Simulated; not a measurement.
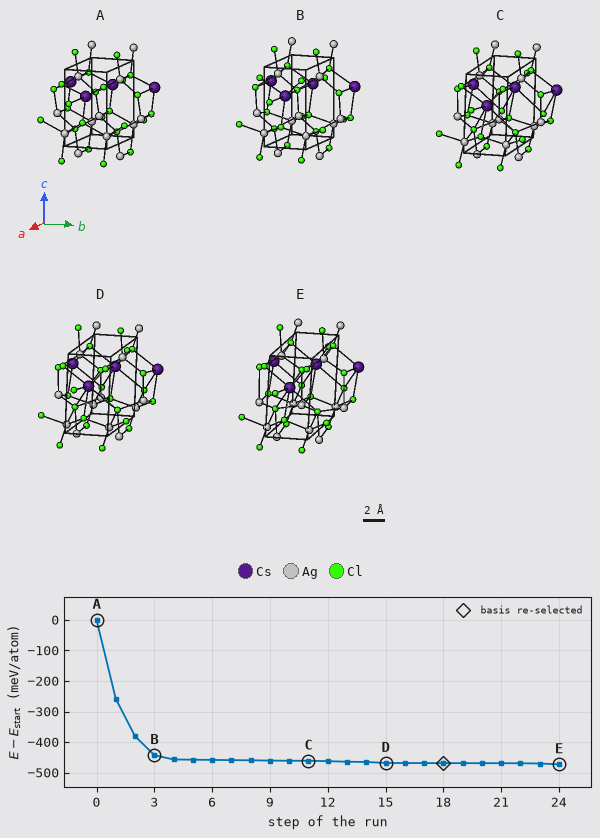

Frames of a relaxation of crystalline CsAg$_{3}$Cl$_{4}$ (built on the AlGa3N4-6 type type), marked on the history of the run. Style: ball-and-stick. Shown: the cell of the calculation, slightly off an axis.

Computed with an electronic-structure code, DFT, PBEsol, plane waves, PAW.

The input:
```yaml
crystal:
  lattice:
    - [6.99521949, 0.0, 0.0]
    - [0.0, 4.30551289, 0.0]
    - [-0.00505381, 0.0, 7.45480322]
  atoms:
    - { symbol: Cs, position: [0.00050108, 0.5, 0.6673044] }
    - { symbol: Ag, position: [0.49913931, 0.5, 0.33514653] }
    - { symbol: Ag, position: [0.49913488, 0.0, 0.83132616] }
    - { symbol: Ag, position: [0.99990822, 0.0, 0.16624089] }
    - { symbol: Cl, position: [0.11923844, 0.5, 0.34129715] }
    - { symbol: Cl, position: [0.11682905, 0.0, 0.82526452] }
    - { symbol: Cl, position: [0.62024701, 0.0, 0.16615093] }
    - { symbol: Cl, position: [0.63260202, 0.5, 0.66727042] }
kpoints:
  mp_grid: { grid: [4, 6, 4] }
hamiltonian:
  xc: pbesol
scf:
  occupations: { method: fermi_dirac, width: 0.03 }
relax:
  f_tol: 0.01
  cell: {}
  max_steps: 120
output:
  write_density: true
  write_potential: true
  elf: true
  volumetric_format: npy
```

Command:
```bash
dft run input.yaml --threads 4 --pin off --max-ram 4608MiB --backend cpu --events-out ev --progress --plain --runs-dir out
```

Question: Describe the path.

Answer: The run was cut off at its time limit before the relaxation converged, so the last structure is only a point on the way. The atom that moves furthest relative to the cell is Cl6 (0.81 Å roughly along [2 0 3]). By element the largest moves are Cl 0.81 Å, Ag 0.59 Å, Cs 0.34 Å. The drawn cell changes as follows: a 6.995 → 6.966 Å (−0.4 %), b 4.306 → 4.345 Å (+0.9 %), c 7.455 → 7.766 Å (+4.2 %), β 90.0° → 108.5°; the volume changes by −0.7 %. Some distances before and after: Ag3–Ag4 4.300 → 2.898 Å, Cs1–Cl7 5.065 → 3.720 Å, Ag2–Cl8 2.645 → 3.415 Å, Cs1–Cl8 2.574 → 3.338 Å. New near contacts form, among them: Cs1–Cl7 (5.06 → 3.72 Å). Bond angles that change, for instance: Cl6–Ag4–Cl7 107.9° → 172.9°, Ag3–Cl6–Ag4 106.9° → 158.7°, Ag3–Cl7–Ag4 108.7° → 64.5°. The space group stays Pm (No. 6). Over 23 accepted moves (24 points after the start) the energy falls by 473 meV per atom. The largest force component goes from 4.3 to 0.4 eV/Å. The pressure goes from 7.01 to 0.35 GPa. The SCF was repeated once at an unchanged geometry on a basis and grid sized afresh for the cell, which shifted the energy by 0.3 meV per atom at most. Energy changes below include the shifts from bases selected anew. From step 0 to 3: Cl6 moves most (0.59 Å), volume +6.0 %, energy −443 meV per atom. From step 3 to 11: Cl7 moves most (0.39 Å), volume −2.1 %, energy −18.4 meV per atom. From step 11 to 15: Ag4 moves most (0.34 Å), volume −3.3 %, energy −7.3 meV per atom. From step 15 to 24: Ag2 moves most (0.61 Å), volume −1.1 %, energy −4.5 meV per atom.

```
step  E − E(0), meV/atom  largest force component, eV/Å  pressure, GPa  volume, Å³/atom                      note
   0                0.00                         4.3212           7.01           28.065                          
   1             -258.58                         2.4607           3.36           28.987                          
   2             -380.97                         1.2637           1.62           29.489                          
   3             -442.84                         0.4758           0.64           29.751                          
   4             -456.97                         0.1122          -0.23           29.985                          
   5             -457.76                         0.0704          -0.05           29.841                          
   6             -458.45                         0.0380           0.05           29.728                          
   7             -459.17                         0.0767           0.04           29.623                          
   8             -459.68                         0.0569           0.04           29.528                          
   9             -460.69                         0.1137          -0.07           29.085                          
  10             -461.22                         0.0254          -0.05           29.126                          
  11             -461.24                         0.0237          -0.05           29.127                          
  12             -462.57                         0.1652           0.01           28.532                          
  13             -464.43                         0.1404          -0.12           28.058                          
  14             -465.12                         0.1512          -0.10           28.445                          
  15             -468.54                         0.0391           0.04           28.175                          
  16             -468.70                         0.0230          -0.02           28.217                          
  17             -468.75                         0.0078          -0.01           28.210                          
  18             -469.04                         0.0081           0.02           28.210  same geometry, new basis
  19             -469.10                         0.0105           0.01           28.211                          
  20             -469.15                         0.0172          -0.01           28.200                          
  21             -469.21                         0.0210          -0.03           28.180                          
  22             -469.40                         0.0811          -0.06           28.102                          
  23             -470.24                         0.1964          -0.08           27.985                          
  24             -472.99                         0.3981           0.35           27.869
```

Run time: the PBEsol relaxation behind this (8 atoms in its input) was stopped at its time limit after 5.7 min of wall time on 4 threads of Arm Neoverse V1, with a peak memory of 0.81 GiB. The host was shared, so the time is rough. The program was a development build.
